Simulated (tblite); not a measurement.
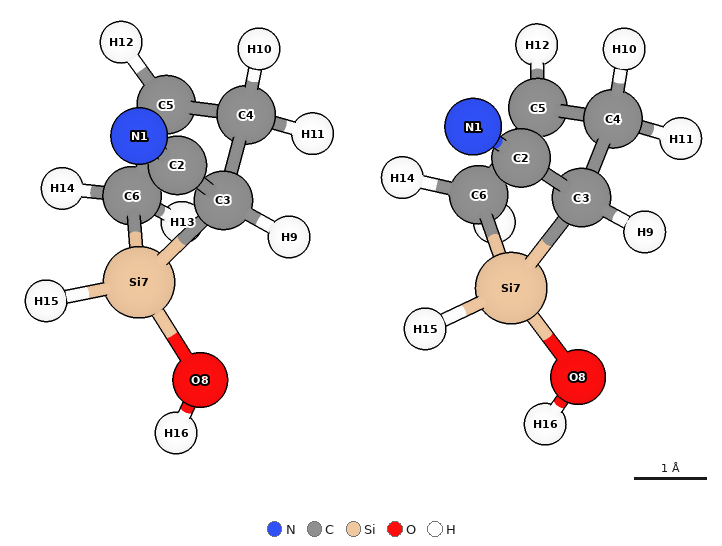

Two geometries of C5H8NOSi (multiplicity 2), drawn at one scale. One is the start of a relaxation, the other its converged end. A ball-and-stick model, seen from a free direction.

Theory: GFN2-xTB geometry optimisation, gas phase in tblite 0.8.0. 

**Which of the two is the end point?**

The left one is the relaxed one. Over 140 geometry steps the energy falls by 0.243 eV. H12 moves most after the best rigid fit: 1.05 Å. By element the largest moves are H 1.05 Å, N 0.41 Å, O 0.39 Å, C 0.29 Å, Si 0.18 Å. Some distances before and after: C2–C3 1.477 → 1.426 Å, C4–C5 1.525 → 1.478 Å, Si7–O8 1.663 → 1.627 Å, Si7–H15 1.489 → 1.457 Å. Among the angles between lasting bonds that change: C3–Si7–O8 113.7° → 104.8°, Si7–O8–H16 116.2° → 122.9°, Si7–C6–H14 110.1° → 116.0°. Groups turn about C6–Si7 by about 25°.

The GFN2-xTB geometry optimisation behind this (16 atoms in its input) took 1.6 s on one thread of Arm Neoverse N1, with a peak memory of 0.18 GiB. The host was shared, so the time is rough.
